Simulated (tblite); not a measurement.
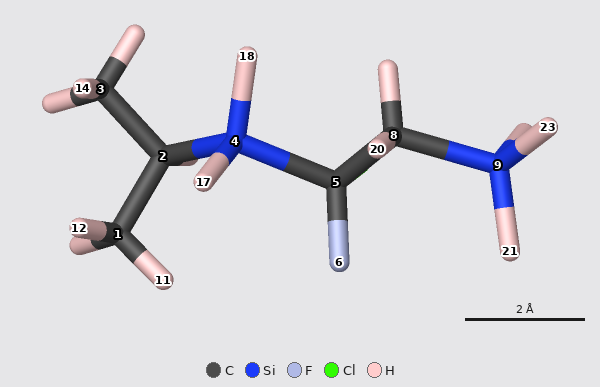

*The input geometry (stick view, seen at a tilt; atoms are numbered from 1 in the order of the input).*

**C5H14ClFSi2: geometry relaxation**

System: C5H14ClFSi2.
Method: GFN2-xTB geometry optimisation, gas phase (tblite 0.8.0).

It belongs to a series of runs on one base structure; here: H on Si replaced by iPr.

## Input file
```
{"job": {"kind": "relax", "xc": "GFN2-xTB", "basis": "xTB"}, "charge": 0, "multiplicity": 1}
C      2.548300    -1.295300     0.337400
C      1.855300     0.044500     0.622200
C      2.886900     1.139500     0.311700
Si     0.429200     0.234100    -0.551800
C     -1.173000    -0.376600     0.235000
F     -1.295900    -1.742200     0.064500
Cl    -1.286000     0.064400     1.933000
C     -2.266000     0.372800    -0.521400
Si    -3.966300    -0.066800     0.064200
H      3.325800    -1.438400     1.126100
H      1.750300    -2.062000     0.355100
H      3.036500    -1.274500    -0.654000
H      1.597100     0.136400     1.699700
H      3.015400     1.068100    -0.811500
H      2.383600     2.087700     0.579900
H      3.811400     0.928000     0.851600
H      0.750900    -0.548100    -1.762300
H      0.199600     1.637600    -0.934200
H     -2.125600     1.480300    -0.461800
H     -2.174300     0.062700    -1.582400
H     -4.193600    -1.516000     0.124000
H     -4.165100     0.574200     1.386000
H     -4.949200     0.516500    -0.855400
```

The first line tells a small driver script what to run in tblite; the rest is the geometry in Å.

Machine: 1 CPU thread, shared host.

Run as:
```bash
OMP_NUM_THREADS=1 python <driver script> task.json out
```

## Output
```
step      E/eV     max force
  0    -831.61816    1.724
  1    -831.80958    0.799
  2    -831.92652    0.779
  3    -831.97788    0.515
  4    -832.01929    0.468
  5    -832.04684    0.408
  6    -832.06955    0.309
  7    -832.08367    0.286
  8    -832.09551    0.200
  9    -832.10867    0.285
 10    -832.12271    0.283
 11    -832.13542    0.294
 12    -832.14624    0.268
 13    -832.15590    0.220
 14    -832.16470    0.224
 15    -832.17137    0.156
 16    -832.17577    0.122
 17    -832.17892    0.110
 18    -832.18128    0.118
 19    -832.18304    0.119
 20    -832.18455    0.087
 21    -832.18622    0.092
 22    -832.18822    0.117
 23    -832.19017    0.133
 24    -832.19167    0.118
 25    -832.19291    0.088
 26    -832.19426    0.096
 27    -832.19571    0.100
 28    -832.19700    0.090
 29    -832.19799    0.079
 30    -832.19883    0.094
 31    -832.19964    0.067
 32    -832.20035    0.071
 33    -832.20092    0.055
 34    -832.20149    0.090
 35    -832.20217    0.092
 36    -832.20292    0.068
 37    -832.20367    0.064
 38    -832.20443    0.073
 39    -832.20531    0.112
 40    -832.20630    0.110
 41    -832.20726    0.065
 42    -832.20812    0.068
 43    -832.20904    0.096
 44    -832.21025    0.135
 45    -832.21177    0.148
 46    -832.21331    0.114
 47    -832.21460    0.086
 48    -832.21571    0.101
 49    -832.21670    0.070
 50    -832.21748    0.062
 51    -832.21805    0.054
 52    -832.21855    0.069
 53    -832.21909    0.068
 54    -832.21961    0.054
 55    -832.22004    0.050
 56    -832.22043    0.046
 57    -832.22099    0.068
 58    -832.22186    0.077
 59    -832.22298    0.097
 60    -832.22407    0.087
 61    -832.22498    0.063
 62    -832.22591    0.068
 63    -832.22719    0.094
 64    -832.22876    0.103
 65    -832.23017    0.084
 66    -832.23116    0.074
 67    -832.23192    0.083
 68    -832.23274    0.091
 69    -832.23394    0.073
 70    -832.23475    0.094
 71    -832.23578    0.093
 72    -832.23702    0.101
 73    -832.23843    0.089
 74    -832.23949    0.063
 75    -832.24016    0.061
 76    -832.24077    0.071
 77    -832.24170    0.083
 78    -832.24307    0.105
 79    -832.24445    0.098
 80    -832.24541    0.065
 81    -832.24606    0.068
 82    -832.24678    0.065
 83    -832.24754    0.070
 84    -832.24850    0.061
 85    -832.24914    0.061
 86    -832.24957    0.044
 87    -832.24994    0.054
 88    -832.25036    0.053
 89    -832.25078    0.038
 90    -832.25114    0.046
 91    -832.25152    0.045
 92    -832.25205    0.065
 93    -832.25276    0.068
 94    -832.25343    0.053
 95    -832.25386    0.037
 96    -832.25414    0.037
 97    -832.25442    0.042
 98    -832.25478    0.048
 99    -832.25516    0.044
100    -832.25550    0.057
101    -832.25581    0.041
102    -832.25611    0.035
103    -832.25638    0.035
104    -832.25662    0.033
105    -832.25685    0.031
106    -832.25710    0.035
107    -832.25737    0.032
108    -832.25764    0.033
109    -832.25787    0.033
110    -832.25808    0.036
111    -832.25827    0.033
112    -832.25844    0.031
113    -832.25862    0.033
114    -832.25888    0.043
115    -832.25919    0.052
116    -832.25950    0.047
117    -832.25973    0.032
118    -832.25993    0.028
119    -832.26011    0.026
120    -832.26031    0.036
121    -832.26050    0.038
122    -832.26068    0.026
123    -832.26086    0.033
124    -832.26104    0.025
125    -832.26118    0.023
126    -832.26127    0.017
127    -832.26133    0.017
128    -832.26140    0.021
129    -832.26148    0.027
130    -832.26156    0.024
131    -832.26165    0.018
132    -832.26175    0.022
133    -832.26185    0.020
134    -832.26192    0.016
135    -832.26197    0.014
136    -832.26200    0.013
137    -832.26203    0.013
138    -832.26207    0.013
139    -832.26209    0.009
```

## Trajectory as extended XYZ (Å, eV, eV/Å), 5 of the 140 frames kept, from step=0 to step=139
```
23
Properties=species:S:1:pos:R:3:forces:R:3 step=0 energy=-831.61816
C     2.5483   -1.2953    0.3374   -0.1650  -0.1110   0.6300
C     1.8553    0.0445    0.6222    1.2600   0.1160   0.5920
C     2.8869    1.1395    0.3117   -1.0810  -0.1120  -0.9530
Si    0.4292    0.2341   -0.5518    0.3920   0.3260  -0.6770
C    -1.1730   -0.3766    0.2350   -0.3600   0.6690  -0.8900
F    -1.2959   -1.7422    0.0645   -0.2980   0.2570   0.3050
Cl   -1.2860    0.0644    1.9330    0.0290  -0.2550   0.4380
C    -2.2660    0.3728   -0.5214    0.4170  -0.0020  -0.7550
Si   -3.9663   -0.0668    0.0642   -1.5240  -0.1330   0.7940
H     3.3258   -1.4384    1.1261   -0.6480  -0.3530  -0.7180
H     1.7503   -2.0620    0.3551    0.9150  -0.0360   0.0990
H     3.0365   -1.2745   -0.6540   -0.3170  -0.0920   0.5830
H     1.5971    0.1364    1.6997    0.0240  -0.2980  -0.5750
H     3.0154    1.0681   -0.8115    0.3850   0.5360   1.3450
H     2.3836    2.0877    0.5799    0.9710  -0.2580  -0.2200
H     3.8114    0.9280    0.8516   -0.1730   0.4690  -0.2470
H     0.7509   -0.5481   -1.7623   -0.2640   0.0820   0.0880
H     0.1996    1.6376   -0.9342    0.0330  -0.0760   0.0470
H    -2.1256    1.4803   -0.4618    0.1300  -1.0130  -0.0320
H    -2.1743    0.0627   -1.5824    0.0850   0.3440   0.4280
H    -4.1936   -1.5160    0.1240    0.1370   0.1530   0.0140
H    -4.1651    0.5742    1.3860   -0.0100  -0.2080  -0.2580
H    -4.9492    0.5165   -0.8554    0.0640  -0.0060  -0.0370
23
Properties=species:S:1:pos:R:3:forces:R:3 step=35 energy=-832.20217
C     2.6068   -1.3330    0.3855   -0.0260   0.0120  -0.0150
C     1.9520    0.0386    0.5586   -0.0430  -0.0090  -0.0120
C     3.0020    1.1271    0.3417   -0.0060  -0.0080   0.0060
Si    0.4779    0.3006   -0.6303    0.0880   0.0140   0.0210
C    -1.2263   -0.2601    0.1098    0.0270  -0.0150  -0.0270
F    -1.3233   -1.6353    0.0196   -0.0150   0.0090   0.0040
Cl   -1.2781    0.1183    1.8608    0.0000   0.0200   0.0380
C    -2.4192    0.3658   -0.5742   -0.0330  -0.0070  -0.0080
Si   -4.1332   -0.1162    0.1311    0.0370  -0.0070  -0.0140
H     3.4044   -1.4625    1.1161   -0.0210  -0.0140   0.0090
H     1.8882   -2.1378    0.5168   -0.0240   0.0010   0.0050
H     3.0456   -1.4194   -0.6066   -0.0270  -0.0170  -0.0090
H     1.5965    0.1144    1.5917    0.0260  -0.0070   0.0100
H     3.3350    1.1254   -0.6930    0.0300   0.0240  -0.0230
H     2.6007    2.1101    0.5717   -0.0020   0.0160  -0.0110
H     3.8704    0.9536    0.9765   -0.0360   0.0030   0.0090
H     0.6299   -0.4753   -1.8663   -0.0130   0.0230   0.0090
H     0.2993    1.7271   -0.9278    0.0000  -0.0180   0.0110
H    -2.2961    1.4472   -0.5367    0.0050   0.0130   0.0050
H    -2.3630    0.0784   -1.6249    0.0030  -0.0140  -0.0420
H    -4.2435   -1.5698    0.2055    0.0160   0.0040   0.0000
H    -4.3180    0.4978    1.4434   -0.0010   0.0040   0.0120
H    -5.1126    0.4323   -0.8131    0.0140  -0.0270   0.0240
23
Properties=species:S:1:pos:R:3:forces:R:3 step=70 energy=-832.23475
C     2.3698   -1.3637    0.3666   -0.0130   0.0500   0.0010
C     1.9129    0.0873    0.5323   -0.0180   0.0280   0.0140
C     3.0925    1.0410    0.3715    0.0370   0.0040  -0.0060
Si    0.5026    0.5409   -0.6668    0.0140  -0.0190   0.0150
C    -1.1556   -0.1300    0.0715   -0.0140  -0.0030   0.0260
F    -1.1236   -1.5104    0.0677   -0.0010  -0.0190  -0.0110
Cl   -1.2349    0.3465    1.8013   -0.0250   0.0200   0.0110
C    -2.4084    0.3328   -0.6283   -0.0480  -0.0130   0.0030
Si   -4.0356   -0.2691    0.1807   -0.0070   0.0060  -0.0070
H     3.1703   -1.5851    1.0724   -0.0260  -0.0220  -0.0250
H     1.5486   -2.0529    0.5505    0.0210   0.0110  -0.0130
H     2.7446   -1.5335   -0.6413    0.0090  -0.0150   0.0270
H     1.5431    0.2034    1.5566   -0.0010  -0.0110   0.0180
H     3.5550    0.9196   -0.6030    0.0130  -0.0020  -0.0930
H     2.7714    2.0741    0.4694    0.0080   0.0290   0.0110
H     3.8493    0.8463    1.1282    0.0260  -0.0240   0.0320
H     0.6330   -0.0924   -1.9821    0.0220  -0.0120  -0.0100
H     0.3280    1.9891   -0.8207   -0.0130  -0.0290   0.0510
H    -2.3852    1.4206   -0.6711   -0.0050   0.0040  -0.0270
H    -2.3506   -0.0345   -1.6543    0.0090   0.0280  -0.0170
H    -3.9654   -1.7136    0.3798    0.0060   0.0120   0.0100
H    -4.2650    0.4375    1.4391    0.0130  -0.0070  -0.0010
H    -5.1014    0.0732   -0.7640   -0.0070  -0.0180  -0.0090
23
Properties=species:S:1:pos:R:3:forces:R:3 step=104 energy=-832.25662
C     2.2673   -1.3599    0.3898   -0.0070   0.0210  -0.0050
C     1.9329    0.1232    0.5617    0.0080   0.0320   0.0000
C     3.1721    0.9759    0.2968    0.0110   0.0090   0.0010
Si    0.4970    0.6703   -0.5650    0.0080  -0.0060   0.0150
C    -1.1638   -0.0802    0.0859    0.0030  -0.0060   0.0040
F    -1.0715   -1.4578    0.1059    0.0060  -0.0010   0.0140
Cl   -1.3337    0.4251    1.8021    0.0120  -0.0100  -0.0060
C    -2.4120    0.3035   -0.6705   -0.0030   0.0020   0.0100
Si   -4.0186   -0.3402    0.1502    0.0010   0.0000  -0.0080
H     3.0213   -1.6676    1.1135   -0.0010   0.0180  -0.0090
H     1.3852   -1.9771    0.5354    0.0050  -0.0260   0.0060
H     2.6596   -1.5478   -0.6077   -0.0180  -0.0100  -0.0030
H     1.6385    0.2811    1.6051    0.0040  -0.0050   0.0030
H     3.4996    0.8626   -0.7346    0.0100  -0.0050   0.0130
H     2.9660    2.0296    0.4715    0.0000  -0.0220   0.0020
H     3.9905    0.6741    0.9498   -0.0190   0.0030  -0.0190
H     0.6630    0.1869   -1.9396   -0.0070  -0.0090  -0.0110
H     0.2992    2.1214   -0.5429   -0.0120   0.0030   0.0120
H    -2.4357    1.3879   -0.7666    0.0110   0.0050   0.0010
H    -2.3063   -0.1061   -1.6766   -0.0210   0.0100   0.0000
H    -3.8297   -1.7416    0.5079   -0.0050  -0.0150   0.0110
H    -4.3387    0.4673    1.3258    0.0040   0.0080  -0.0180
H    -5.0868   -0.2037   -0.8422    0.0100   0.0020  -0.0150
23
Properties=species:S:1:pos:R:3:forces:R:3 step=139 energy=-832.26209
C     2.2452   -1.3564    0.3956    0.0010   0.0030  -0.0010
C     1.9482    0.1335    0.5750   -0.0030  -0.0020  -0.0020
C     3.1938    0.9583    0.2575   -0.0030  -0.0030   0.0010
Si    0.4873    0.7053   -0.5035    0.0020  -0.0010   0.0060
C    -1.1646   -0.0920    0.1095    0.0000   0.0010  -0.0040
F    -1.0579   -1.4680    0.1077    0.0000   0.0040  -0.0030
Cl   -1.3740    0.3792    1.8305    0.0000  -0.0040   0.0000
C    -2.3995    0.2965   -0.6659   -0.0050   0.0000  -0.0010
Si   -4.0230   -0.3507    0.1150   -0.0060   0.0040   0.0050
H     3.0723   -1.6563    1.0382   -0.0080  -0.0020   0.0020
H     1.3796   -1.9624    0.6496    0.0080   0.0000   0.0000
H     2.5232   -1.5708   -0.6346   -0.0020   0.0020   0.0040
H     1.6990    0.3005    1.6289    0.0020  -0.0020  -0.0030
H     3.4823    0.8310   -0.7835    0.0010  -0.0020  -0.0010
H     3.0157    2.0162    0.4331    0.0010   0.0000  -0.0020
H     4.0283    0.6424    0.8815    0.0010   0.0050   0.0020
H     0.6506    0.2884   -1.9009   -0.0020  -0.0010  -0.0050
H     0.2645    2.1501   -0.4076   -0.0020   0.0010   0.0030
H    -2.4213    1.3819   -0.7510    0.0060   0.0030  -0.0010
H    -2.2775   -0.1008   -1.6747    0.0030  -0.0010  -0.0020
H    -3.8175   -1.7151    0.5884   -0.0030  -0.0060   0.0010
H    -4.4214    0.5343    1.2078    0.0030   0.0030   0.0010
H    -5.0380   -0.3183   -0.9409    0.0050  -0.0030   0.0010
```

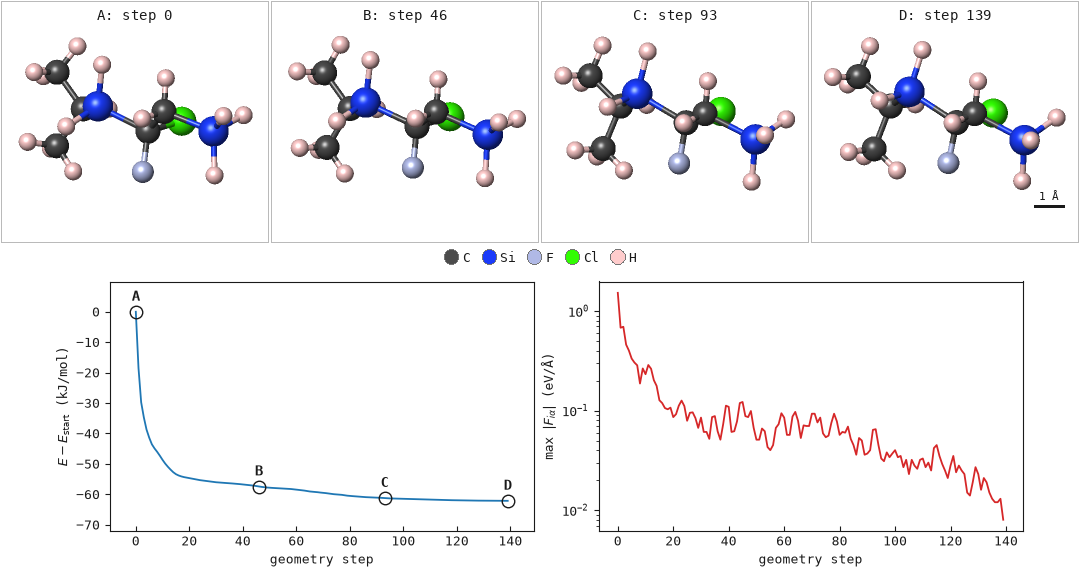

*Frames of the relaxation (ball-and-stick view, seen at a tilt) above the curves, on which the letters mark them (steps are counted from 0).*

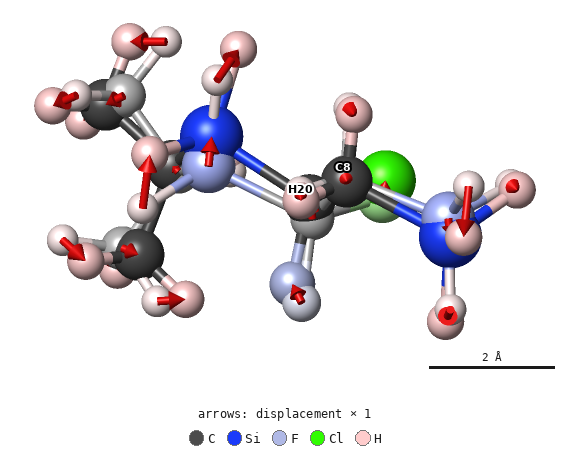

*Start (faint) and end (solid) with the displacements as red arrows, at true length (ball-and-stick view, seen at a tilt). The two geometries are laid on each other by the best rigid fit.*

The atom that moves furthest after the best rigid fit is H17 (0.89 Å). By element the largest moves are H 0.89 Å, Si 0.49 Å, F 0.36 Å, C 0.36 Å, Cl 0.31 Å. Among the contacts that change: C8–Si9 1.851 → 1.914 Å, Si4–C5 1.887 → 1.934 Å, C2–Si4 1.857 → 1.904 Å, C3–H14 1.133 → 1.088 Å. Among the angles that change: Si4–C5–C8 104.0° → 115.5°, C2–C3–H14 103.4° → 110.6°, H15–C3–H16 115.6° → 108.4°. The energy falls by 62.1 kJ/mol in 139 geometry steps. The largest force component goes from 1.5 to 0.008 eV/Å. (Atoms are counted from 1 in the order of the input.)

## Summary

| quantity | value |
| --- | --- |
| outcome | converged |
| total energy | −832.2621 eV |
| wall time | 3 s |
| peak memory | 0.18 GiB |

Hardware: one thread of Arm Neoverse N1. The machine was shared with other jobs.
